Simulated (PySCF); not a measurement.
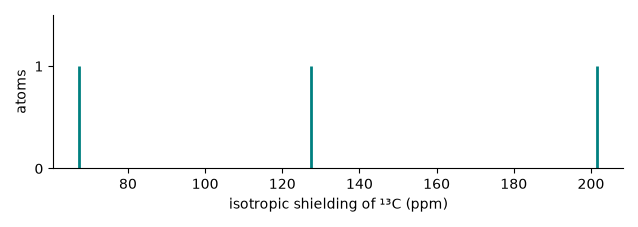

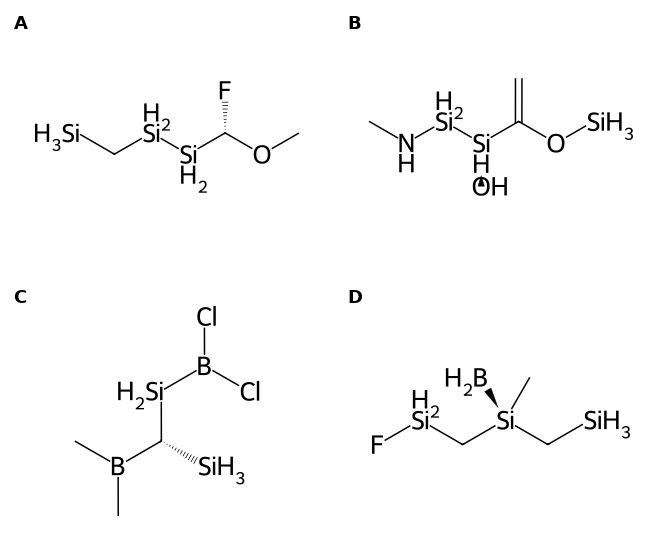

The sticks are computed shieldings of one of the molecules, for one fixed geometry (GFN2-xTB) with near-equal lines merged to their mean. Low shielding means a high chemical shift. Method: GIAO PBE0/pcSseg-1 NMR shielding, non-relativistic, gas phase (PySCF 2.14.0).

**Which molecule gives this pattern?**

A, `CO[C@@H](F)[SiH2][SiH2]C[SiH3]`. Its 3 C atoms give lines at 67.3, 127.6, 201.7 ppm.

The geometry is semi-empirical. Around B, Si such bond lengths and angles can be off by a tenth of an ångström or more and by several degrees, and values that hang on the shape move with them.

Run times: 4 timed runs behind this (PBE0/pcSseg-1 NMR shielding; inputs of 21 to 22 atoms) took 84 s to 1.9 min of wall time each, on one thread of Arm Neoverse N1. The hosts were shared with other jobs, which can slow a run.
